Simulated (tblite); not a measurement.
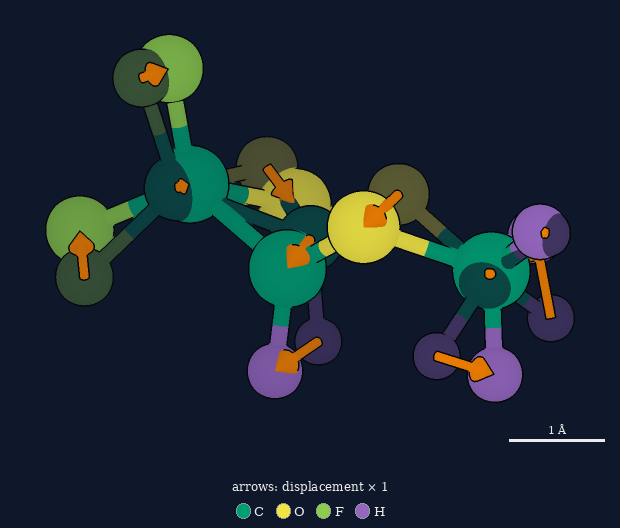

A relaxation of C3H4F2O2. The starting structure is drawn faded, the final one solid; orange arrows show the displacements, at their true length. The two geometries are superimposed by the best rigid fit.

Style: ball-and-stick. Shown at a tilt.

Method: tblite 0.8.0, GFN2-xTB geometry optimisation, gas phase. 

**What happened in the run?**

The largest move after the best rigid fit is that of an H atom, 0.90 Å. Largest moves by element: H 0.90 Å, O 0.72 Å, F 0.66 Å, C 0.54 Å. Near-neighbour distances that change, for instance: C–O 1.403 → 1.344 Å, C–O 1.372 → 1.425 Å, C–C 1.504 → 1.459 Å, C–H 1.120 → 1.087 Å. Among the angles between lasting bonds that change: O–C–H 113.7° → 105.6°, F–C–F 115.4° → 108.3°, O–C–F 112.5° → 118.9°. Groups turn about C–O by about 65°. Over 72 geometry steps the energy falls by 14.0 kcal/mol. Cost: 0.3 s on 1 thread of Arm Neoverse V1, with other jobs on the host.
